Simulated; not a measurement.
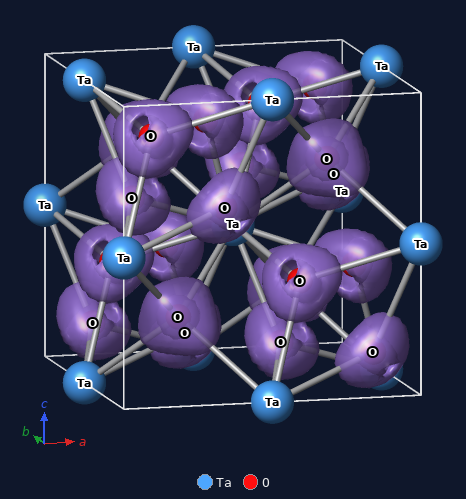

*TaO$_{5}$. Isosurface of the electron localisation function at 0.75 (purple), seen slightly off an axis. Only the valence region is drawn (cores and ρ < 0.01 e/Å³ removed). Sticks mark near contacts.*

Space group F-43m; a structure generated by program, which may or may not match a known phase; computed without spin polarisation.

Theory: DFT PBE, scalar-relativistic, plane waves, PAW.

Core electrons are frozen (PAW), and the valence fields are smoothed inside the atomic spheres.

**Describe the localisation domains.**

The surface consists of 20 regions wrapped around O (the valence shell of each), counted in one cell of 24 atoms. Regions shared between cells count once.

Values along some short contacts:
Ta–O (2.41 Å): the ELF is about 0.15 at the midpoint: no shared electron pair shows on this line. Ta–O (2.52 Å): the ELF peaks at about 0.85 in the valence shell of O, 0.7 Å from its nucleus, and is about 0.25 at the midpoint; no localised pair shows between them.

Run time: the PBE cell relaxation behind this (6 atoms in its input) took 19 s of wall time on one thread of Intel Xeon 6975P-C (Granite Rapids), with a peak memory of 0.43 GiB. The host was shared, so the time is rough. The program was a development build.
